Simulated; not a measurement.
H7NSi2

```yaml
atoms:
  - { symbol: Si, position_ang: [-0.0295, 0.0660, 0.0961] }
  - { symbol: N, position_ang: [0.0258, -0.2652, 1.8087] }
  - { symbol: H, position_ang: [-0.8483, -0.4430, 2.2920] }
  - { symbol: H, position_ang: [0.6278, 0.3084, 2.3891] }
  - { symbol: Si, position_ang: [2.1569, -0.0035, -0.7641] }
  - { symbol: H, position_ang: [2.7395, -1.3711, -0.6737] }
  - { symbol: H, position_ang: [2.1646, 0.4129, -2.1960] }
  - { symbol: H, position_ang: [3.0536, 0.9264, -0.0165] }
  - { symbol: H, position_ang: [-0.6517, 1.3704, -0.3063] }
  - { symbol: H, position_ang: [-0.8614, -1.0014, -0.5257] }
```

The calculation used RKS B3LYP/6-31G* in the program.

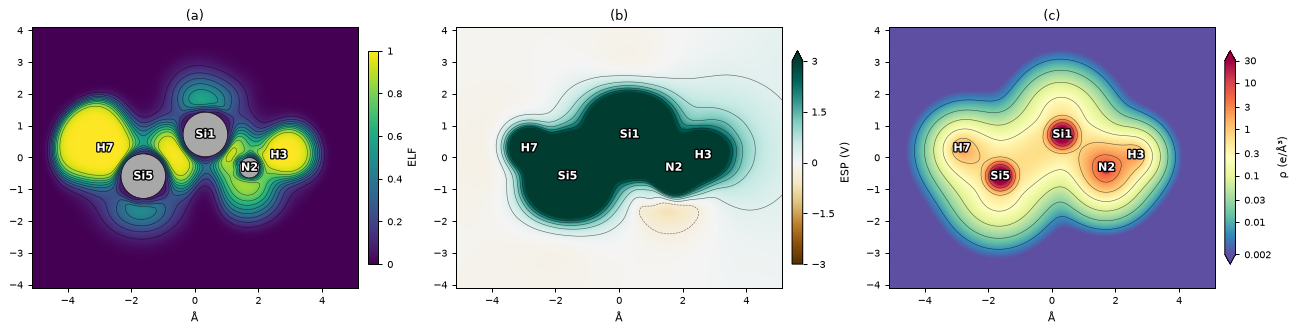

Figure 1. (a) ELF; (b) molecular electrostatic potential; (c) electron density on the plane of atoms Si1, Si5 and H7. Grey discs cover the atomic cores in the ELF map.

Question: What does the map show?

Answer: Atoms in the plane: Si, N and H.
Si–N (1.75 Å): ρ at the midpoint is about 1 e/Å³; the ELF peaks at about 0.90 between the atoms; a shared but strongly polarised pair.
Si–Si (2.35 Å): ρ is about 0.64 e/Å³ halfway; the ELF peaks at about 1 between the atoms: a shared electron pair.
N–H (1.01 Å): ρ at the midpoint is about 2.8 e/Å³; the ELF climbs to about 1 towards the hydrogen, as it does in any bond to H (an ordinary covalent bond to hydrogen).
Si–H (1.49 Å): the density is about 0.76 e/Å³ at the midpoint; the ELF climbs to about 1 towards the hydrogen.
In this plane, outside the dense part of the molecule, the potential is most negative (−0.7 V) near N2.

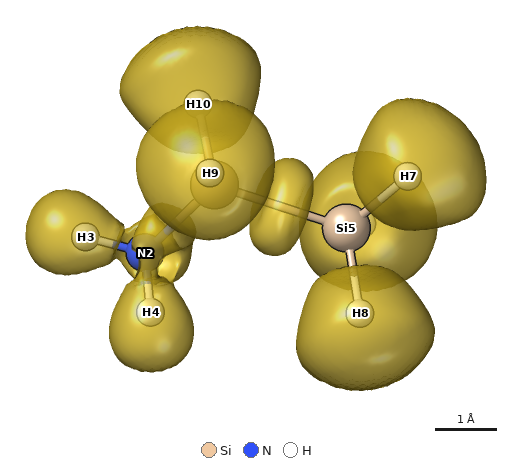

Figure 2. Isosurface of the ELF at 0.8 (yellow), seen at a tilt. Only the valence region is drawn (cores and ρ < 0.01 e/Å³ removed).

Question: Where are the electrons localised?

Answer: The ELF exceeds this value in one region between bonded Si–Si atoms (shared pairs), five regions around hydrogen nuclei and one joined region spread over several atoms (H, N), in which their bonds and any lone pairs are merged.

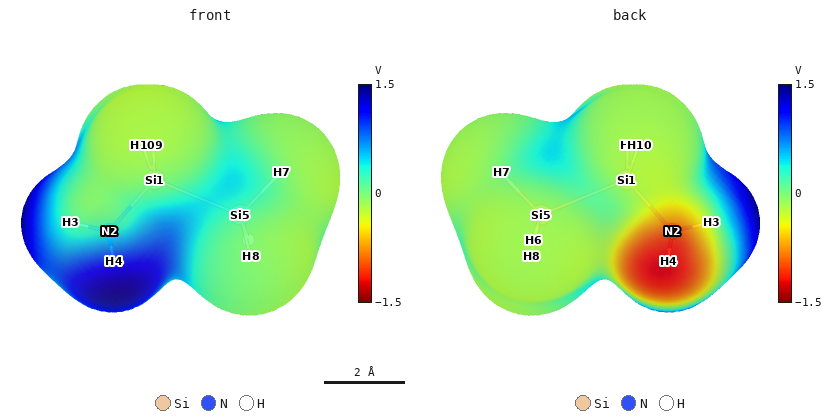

Figure 3. The electrostatic potential painted on the density surface at 0.001 e/bohr³, seen from the front and from behind; red is negative and blue positive.

Question: Where is the surface potential most negative and most positive?

Answer: The most negative region (about −1.2 V) lies over N2, the most positive (about +1.4 V) over H3 and H4. N2 is a likely acceptor of a hydrogen bond.

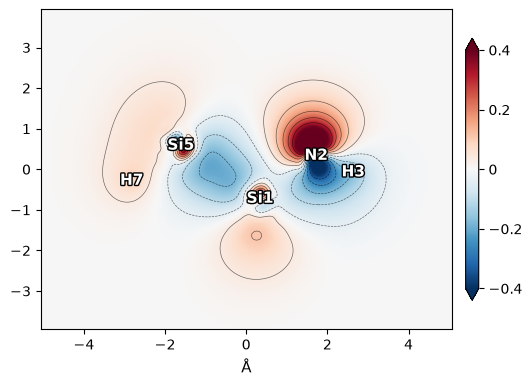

Figure 4. The HOMO on the plane of atoms N2, Si1 and Si5 (values in Å⁻³ᐟ²; the overall sign is arbitrary).

Question: Describe this orbital and give its energy.

Answer: Its weight (Hirshfeld) is mainly on N2 (about 60 %), Si1 (about 15 %), H9 (about 10 %) and Si5 (about 5 %). Its energy is −6.85 eV.

Run time: the B3LYP/6-31G* relaxation behind this (10 atoms in its input) took 15 s on one thread of Intel Xeon 6975P-C (Granite Rapids), with a peak memory of 0.15 GiB. Launch command: `dft run input.yaml --threads 1 --pin off --max-ram 2048MiB --backend cpu --events-out ev --progress --plain --runs-dir out`. The host was shared, so the time is rough. The program was a development build.
